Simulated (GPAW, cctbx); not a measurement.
# How far are the atoms of Zr4GaCo from free atoms?

Aim: compute the bonding part of the density of Zr4GaCo, find which reflections carry it, and see how it biases an ordinary refinement.

The start was made by putting kin elements into a known structure type; the compound need not exist, or be stable, in this form. All numbers below are calculated.

**1. Relax the structure**

The density hangs on the geometry, so cell and atoms are relaxed first, with the symmetry held. The cutoff is set higher than for the density because stress converges slowly with plane waves.

Settings: GPAW 26.7.0, PBE, 570 eV, 5×5×5 k-points, Fermi–Dirac width 0.1 eV, spin-polarised, BFGS to 0.03 eV/Å.

```text
cell
1.0
    -3.209500000    3.209500000    2.791000000
     3.209500000   -3.209500000    2.791000000
     3.209500000    3.209500000   -2.791000000
Zr Ga Co
4 1 1
Direct
0.424100000 0.575900000 0.500000000
0.075900000 0.924100000 0.500000000
0.575900000 0.075900000 0.151800000
0.924100000 0.424100000 0.848200000
0.500000000 0.500000000 0.000000000
0.000000000 0.000000000 0.000000000
```

```console
$ OMP_NUM_THREADS=1 mpirun -n 4 gpaw python run.py > gpaw.log
```

```text
BFGS:    0      -42.555114        0.770746
BFGS:    1      -42.596473        0.697708
BFGS:    2      -42.752721        0.492109
BFGS:    3      -42.755790        0.422147
...
BFGS:   11      -42.853718        0.147832
BFGS:   12      -42.857607        0.045791
BFGS:   13      -42.857626        0.010259
cell  5.3833 5.3833 5.3833  103.60 103.60 121.99
volume 115.719 A^3, largest force 0.002 eV/A, largest stress 0.09 GPa
```

After 13 steps the volume has changed by +0.6 % and the energy by -0.303 eV; the largest stress left is 0.09 GPa. It took 7.8 min on 4 cores of Intel(R) Xeon(R) Platinum 8223CL CPU @ 3.00GHz (Skylake/Cascade Lake) (shared host), peak memory 1.4 GiB.

Relaxed structure: I422 (no. 97), a = 6.6584 Å, b = 6.6584 Å, c = 5.2203 Å, α = 90.00°, β = 90.00°, γ = 90.00°.

```csv
atom,mult.,x,y,z
Zr1,8,0.3400,0.1600,1/4
Ga1,2,0,0,1/2
Co1,2,0,0,0
```

**2. Density and charge transfer**

X-rays see the whole electron density, so the PAW density is rebuilt with its core regions. Subtracting spherical free atoms from the same code cancels the cores and leaves the deformation density Δρ, the part due to bonding.

Settings: PBE, 450 eV, 6×6×6 k-points, Fermi–Dirac width 0.1 eV, spin-polarised; primitive cell of 6 atoms.

```console
$ OMP_NUM_THREADS=1 mpirun -n 4 gpaw python run.py > gpaw.log
```

```text
|iter:   1|       0s |  -43.641569 | +0.15 |       |  +2.0066|
|iter:   2|       4s |  -42.744425 | -1.03 | -1.01 |  +1.9345|
|iter:   3|       8s |  -42.580876 | -2.09 | -1.18 |  +1.8584|
...
|iter:  16|      54s |  -42.443746c| -6.70 | -4.00 |  -0.0031|
|iter:  17|      57s |  -42.443747c| -7.30 | -4.38c|  -0.0011|
|iter:  18|      61s |  -42.443747c| -7.57c| -4.79c|  -0.0003|
```

```text
grid (54, 54, 54)  electrons 218.000  moved by bonding 1.072 e
deformation density beyond 0.5 A of the nuclei: max 0.139, min -0.166 e/A^3
atom        x       y       z   Voronoi charge  moment
Zr1    0.5900  0.8199  0.5000      0.108      -0.00
Zr2    0.9100  0.1801  0.5000      0.108      -0.00
Zr3    0.0900  0.5000  0.8199      0.108      -0.00
Zr4    0.4100  0.5000  0.1801      0.108      -0.00
Ga5    0.5000  0.0000  0.0000     -0.126       0.00
Co6    0.0000  0.0000  0.0000     -0.306      -0.00
mean inner potential of superposed free atoms 24.898 V
total magnetic moment -0.000 muB
```

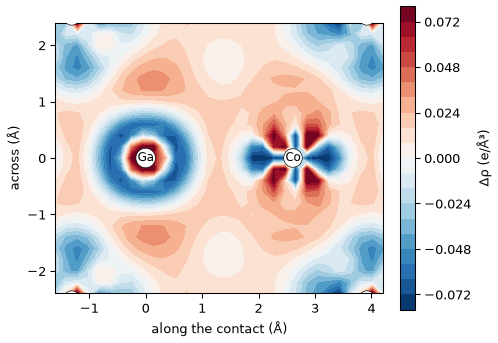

Deformation density in a plane through the shortest contact of the Ga atom at the origin; red gains electrons, blue loses them.

Co gains most (-0.31 e) and Zr loses most (+0.11 e), as electronegativity suggests. Along the shortest contact from the Ga atom at the map's origin, Ga–Co at 2.61 Å, Δρ is +0.02 e/Å³ at the midpoint: little piles up between the atoms. At the midpoints of other shortest contacts it is +0.01 (Zr–Ga, 2.82 Å) and -0.01 (Zr–Zr, 3.01 Å) e/Å³. Point values carry grid noise of about 0.01 e/Å³. The moments given at the start die out. The run needed 18 iterations, 81 s.

**3. From the density to structure factors**

The Fourier components of Δρ, added to those of the free atoms, give the static X-ray structure factors; the Mott–Bethe relation turns them into the Fourier components V of the potential that fast electrons feel.

```text
static structure factors of the conventional cell: F in electrons, V (Mott-Bethe) in volts
   h  k  l      d  |F| table  |F| free   |F| DFT   change   |V| free  |V| DFT  change %
   1  1  0  4.7082    23.130    23.116    23.483    0.367     0.411    0.250    -39.2
   1  0  1  4.1082     7.822     7.824     7.594   -0.231     0.059    0.136    131.3
   2  0  0  3.3292    15.455    15.512    14.978   -0.534     1.008    1.125     11.6
   0  0  2  2.6102   160.776   160.803   159.540   -1.262     5.828    5.999      2.9
   2  1  1  2.5865   193.744   193.629   193.028   -0.601     6.760    6.838      1.2
   2  2  0  2.3541   134.898   134.575   134.380   -0.195     4.315    4.336      0.5
   1  1  2  2.2828   159.532   159.148   158.913   -0.236     5.036    5.061      0.5
   3  1  0  2.1056   213.220   212.702   212.197   -0.505     6.450    6.494      0.7
   2  0  2  2.0541   186.233   185.732   185.587   -0.145     5.546    5.558      0.2
   3  0  1  2.0425     7.640     7.703     7.561   -0.141     0.025    0.036     47.6
   2  2  2  1.7481    40.228    39.808    39.521   -0.287     1.108    1.125      1.6
   3  2  1  1.7410    26.331    26.325    26.370    0.045     0.679    0.677     -0.3
   1  0  3  1.6836     7.578     7.562     7.558   -0.004     0.025    0.025      1.0
   4  0  0  1.6646    59.952    60.389    60.731    0.341     1.527    1.509     -1.2
```

The largest X-ray change is -1.26 e on 002, 0.8 % of |F|. For electrons V goes as (Z − F)/g², so a change of F counts against Z − F, which is small at low angle and wherever the atoms' terms cancel: |V| of 110 moves by -39.2 % (0.41 to 0.25 V) against +1.6 % in |F|. The tabulated Hartree–Fock atoms differ from the free DFT atoms by up to 0.52 e, so the choice of reference atom matters too.

**4. The functional ladder**

The same geometry is run with other functionals, to see whether the bonding signal is larger than the spread between approximations. Free atoms are LDA for LDA and PBE otherwise; meta-GGAs and hybrids keep PBE cores. Any other changed setting is in the row's label.

```csv
run,ΔF 002 (e),ΔF 211 (e),ΔF 200 (e),q(Co) (e),moved (e),time
PBE,-1.262,-0.601,-0.534,-0.306,1.072,81 s
LDA,-1.249,-0.564,-0.556,-0.310,1.011,71 s
r2SCAN,-1.420,-0.715,-0.616,-0.307,1.266,4 min
```

At the base's settings ΔF(002) spans -1.420 to -1.249 e, a spread of 14 % of the PBE value; over the three listed reflections the spread is at most 25 %, so the sign holds and the size hangs on the functional. The magnetic state differs between the runs (cell moments PBE 0.00, LDA 0.00, r2SCAN 0.42 μB), and that enters the spread. Times are from shared hosts.

**5. What a spherical-atom refinement makes of it**

Routine crystallography fits spherical atoms. To see the bias, intensities are simulated from tabulated atoms plus the DFT change ΔF, so that bonding alone can misfit (7600 reflections of the full sphere, merged to the counts below, to 0.4 Å, 1.5 % proportional noise plus counting noise, assumed isotropic U as listed, Δρ smeared by the mean U) and refined with cctbx over different ranges.

| range | data | R1 | GooF | U Zr1 (true 0.007) | U Ga1 (true 0.0077) | U Co1 (true 0.0081) | largest shift (Å) | Δρ max, min (e/Å³) |
| --- | --- | --- | --- | --- | --- | --- | --- | --- |
| all data | 964 | 0.0053 | 0.91 | 0.0070 | 0.0077 | 0.0081 | 0.0000 | 0.34, -0.29 |
| low resolution, d > 0.84 | 109 | 0.0037 | 1.01 | 0.0069 | 0.0075 | 0.0081 | 0.0002 | 0.11, -0.19 |
| high order, d < 0.75 | 813 | 0.0059 | 0.88 | 0.0070 | 0.0078 | 0.0081 | 0.0000 | 0.28, -0.25 |
| occupancies free, d > 0.7 | 185 | 0.0037 | 0.95 | 0.0069 | 0.0077 | 0.0081 | 0.0001 | 0.12, -0.17 |

With all data GooF is 0.91, so at this noise the bonding hardly shows; the top residual peak lies 1.22 Å from Zr and 2.49 Å from Zr. No U is off by more than 3 s.u. at low resolution. With Zr1 held at 1 and the scale free, the other occupancies refine to Ga1 1.002(0.002) and Co1 1.000(0.002), within three s.u. of full.

**6. Answer**

Bonding moves 1.07 e in the primitive cell of Zr4GaCo and changes the structure factors of the conventional cell in the table above by at most 1.26 e (002, 0.8 %), and among reflections above 2 % of the strongest by up to 3.4 % (200). The shortest bond, Ga–Co, has Δρ = +0.02 e/Å³ at its midpoint. At the base's settings ΔF(002) spans -1.420 to -1.249 e, a spread of 14 % of the PBE value; over the three listed reflections the spread is at most 25 %, so the sign holds and the size hangs on the functional. With all data GooF is 0.91, so at this noise the bonding hardly shows. Limits: static density, frozen cores, no spin–orbit coupling.

[Outputs are excerpts: Python notices, other lines and further rows are left out; steps that failed or that the build refused (PBEsol, TPSS) are not shown.]

[Logs are printed without paths, hosts, clocks, repeated set-up lines and the standing remarks that a program may print on its own settings, such as how far it seeks lower states.]
